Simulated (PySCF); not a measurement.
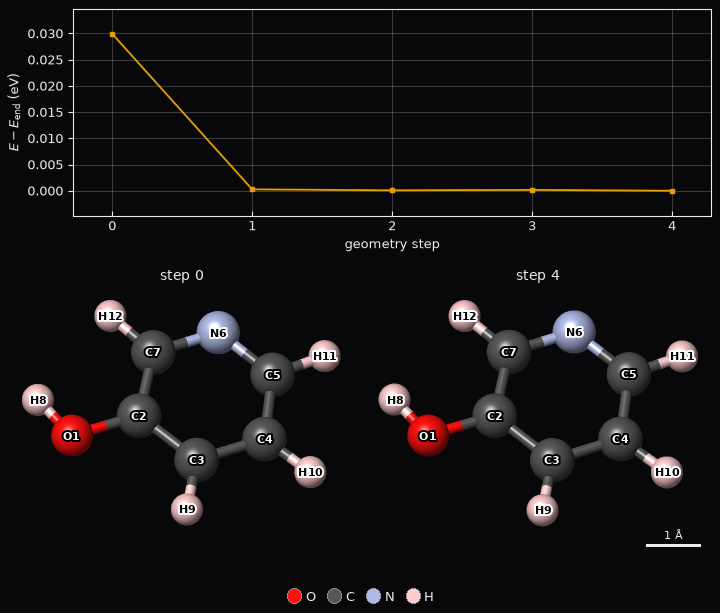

First and last geometry of a relaxation of C5H5NO, with the history of the run. The picture is a ball-and-stick view, seen at a tilt.

The start comes from GFN2-xTB.

Level of theory: PBE0-D3(BJ)/def2-SVP geometry optimisation, gas phase in PySCF 2.14.0, density-fitted response routines. 

**Read the history and describe the run.**

It converged. After 4 geometry steps the energy has fallen by 0.030 eV. The atom that moves furthest after the best rigid fit is H12 (0.035 Å). By element the largest moves are H 0.035 Å, N 0.013 Å, C 0.011 Å, O 0.004 Å. Near-neighbour distances that change, for instance: C5–H11 1.081 → 1.095 Å, C3–H9 1.079 → 1.092 Å, O1–C2 1.357 → 1.346 Å, C5–N6 1.321 → 1.329 Å. The run took roughly 70 core-seconds on a shared host.

| step | E − E(0), eV |
| --- | --- |
| 0 | 0.0000 |
| 1 | -0.0297 |
| 2 | -0.0298 |
| 3 | -0.0298 |
| 4 | -0.0299 |
